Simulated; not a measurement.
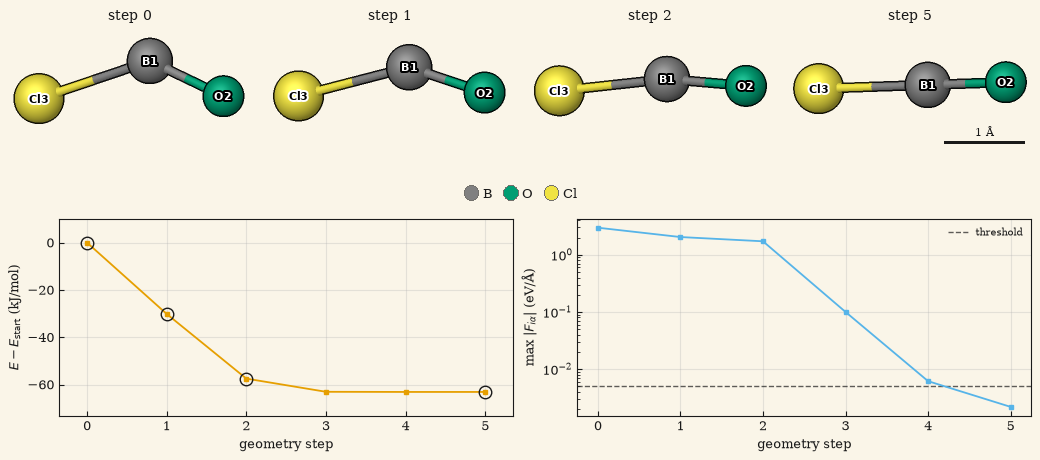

Frames of a relaxation of BOCl, marked on the history of the run. A ball-and-stick model, seen from a free direction.

It is one of the separated products of a reaction.

Level of theory: RKS PBE0-D4/def2-TZVP. Set-up: force threshold 0.005 eV/Å; at most 200 steps.

Describe the path.

Answer. The energy falls by 63.1 kJ/mol in 5 geometry steps. Largest force component: 3 eV/Å at the start, 0.0022 eV/Å at the end. B1 moves most after the best rigid fit: 0.30 Å. By element the largest moves are B 0.30 Å, O 0.18 Å, Cl 0.13 Å. Some distances before and after: B1–Cl3 1.762 → 1.681 Å, B1–O2 1.232 → 1.204 Å. Bond angles that change, for instance: O2–B1–Cl3 143.1° → 180.0°. From step 0 to 1: B1 moves most (0.08 Å), energy −30.1 kJ/mol. From step 1 to 2: B1 moves most (0.15 Å), energy −27.4 kJ/mol. From step 2 to 5: B1 moves most (0.08 Å), energy −5.64 kJ/mol.

The PBE0-D4/def2-TZVP relaxation behind this (3 atoms in its input) took 3.9 s (wall time) on 2 threads of Intel Xeon 6975P-C. The command was `dft run in.yaml --threads 2 --pin off --events-out ev --progress --plain --max-ram 4352MiB`. The host was shared, so the time is rough. The program was a development build.
